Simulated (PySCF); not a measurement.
# M06-2X/cc-pVTZ run of CH4BFO (SMILES BOCF)

What is the vertical singlet–triplet gap of CH4BFO at M06-2X/cc-pVTZ? 

The calculation is run with PySCF 2.14.0.

**1. Starting point**

The species is CH4BFO (8 atoms), meant as a singlet with charge 0. As SMILES, `BOCF`. Geometry: relaxed at PBE0-D4/def2-TZVP. This is one conformer, not always the lowest.

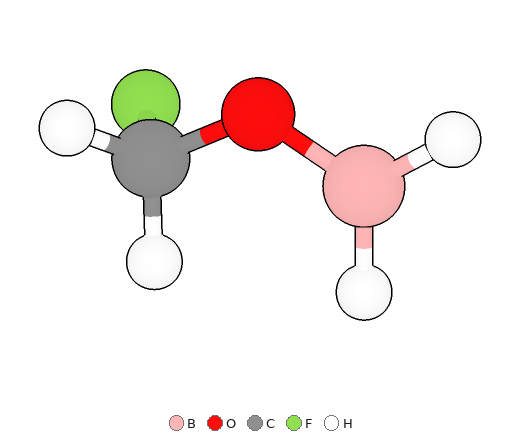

The structure, seen from a chosen angle (boron pink, oxygen red, carbon grey, fluorine green, hydrogen white).

**2. A single-point energy at M06-2X/cc-pVTZ**

Input file job.py:

```python
from pyscf import gto, dft

mol = gto.M(
    atom='''
B     -0.895600     0.807500     0.575700
O      0.208800     0.042100     0.704300
C      0.779100    -0.589900    -0.392900
F      0.424800    -1.906100    -0.375800
H     -1.369900     0.988800    -0.512400
H     -1.341000     1.283200     1.575400
H      0.420500    -0.152600    -1.330500
H      1.865500    -0.530000    -0.299500
''',
    basis='cc-pvtz',
    verbose=3,
    max_memory=1860,
)

ks = dft.RKS(mol)
ks.xc = 'm06-2x'
ks.conv_tol = 1e-10
ks.grids.level = 3
ks.kernel()
if not ks.converged:
    ks = ks.newton().run(ks.mo_coeff, ks.mo_occ)

e_final = ks.e_tot
print('E = %.10f Eh' % e_final)
```

Launch:

```sh
OMP_NUM_THREADS=1 python job.py
```

Output:

```text
converged SCF energy = -240.453005896775
E = -240.4530058968 Eh
```

Wall time 21 s (1 thread of AMD EPYC 9R14 (Zen 4), shared host); peak memory 1.6 GiB.

**3. The triplet at the same level**

Input file run.py:

```python
from pyscf import gto, dft

molecule = gto.Mole()
molecule.atom = '''
B     -1.692439     1.525954     1.087915
O      0.394575     0.079557     1.330934
C      1.472286    -1.114749    -0.742473
F      0.802756    -3.602007    -0.710159
H     -2.588736     1.868561    -0.968296
H     -2.534123     2.424897     2.977075
H      0.794630    -0.288372    -2.514281
H      3.525284    -1.001555    -0.565973
'''
molecule.verbose = 3
molecule.spin = 2
molecule.charge = 0
molecule.basis = 'cc-pvtz'
molecule.max_memory = 1860
molecule.unit = 'bohr'
molecule.build()

mf = dft.UKS(molecule, xc='m06-2x')
mf.grids.level = 3
mf.conv_tol = 1e-10
mf.kernel()
if not mf.converged:
    mf = mf.newton().run(mf.mo_coeff, mf.mo_occ)

e_final = mf.e_tot
print('E(%s) = %.9f' % ('M06-2X', e_final))
```

Launch:

```sh
OMP_NUM_THREADS=1 python run.py
```

Output:

```text
WARN: HOMO -0.0572705574164907 >= LUMO -0.359486582941265

WARN: HOMO -0.148452518241339 >= LUMO -0.22513325730762

WARN: HOMO -0.162054424590815 >= LUMO -0.236375290389848

WARN: HOMO -0.163274544075724 >= LUMO -0.227621655643606

WARN: HOMO -0.163322701444871 >= LUMO -0.224851513038157

WARN: HOMO -0.162772476641807 >= LUMO -0.223483465458642

WARN: HOMO -0.163019161238122 >= LUMO -0.22344849734994

WARN: HOMO -0.162871581263975 >= LUMO -0.223260939210304

WARN: HOMO -0.162693548581526 >= LUMO -0.223143633473587

WARN: HOMO -0.16263573500062 >= LUMO -0.223198428067144

WARN: HOMO -0.162595552336191 >= LUMO -0.223177943191621

WARN: HOMO -0.162605013813504 >= LUMO -0.223184555339111

WARN: HOMO -0.162604657049688 >= LUMO -0.223183470814773

WARN: HOMO -0.162605716299931 >= LUMO -0.223181128708193

WARN: HOMO -0.162607147024985 >= LUMO -0.223182122812233

WARN: HOMO -0.162607310654995 >= LUMO -0.223182440416442

WARN: HOMO -0.162606754314885 >= LUMO -0.22318240330678

WARN: HOMO -0.162606739157376 >= LUMO -0.223182385674827

converged SCF energy = -240.226179859163  <S^2> = 2.0065606  2S+1 = 3.0043705
E(M06-2X) = -240.226179859
```

It took 53 s on 1 thread of AMD EPYC 9R14 (Zen 4), shared host; peak memory 1.6 GiB.

**4. Outcome**

At M06-2X/cc-pVTZ:

| quantity | value |
| --- | --- |
| singlet: total energy | -240.45301 Eh |
| singlet: dipole moment | 1.78 D |
| singlet: HOMO energy | -10.53 eV |
| singlet: LUMO energy | 0.22 eV |
| singlet: HOMO–LUMO gap | 10.75 eV |
| triplet: total energy | -240.22618 Eh |
| triplet: dipole moment | 1.86 D |
| triplet: HOMO energy (highest over α and β) | -4.42 eV |
| triplet: ⟨S²⟩ | 2.007 |
| vertical energy of the triplet above the singlet | 6.172 eV |

What this shows: At this shape the triplet lies 6.17 eV (142 kcal/mol) above the singlet.
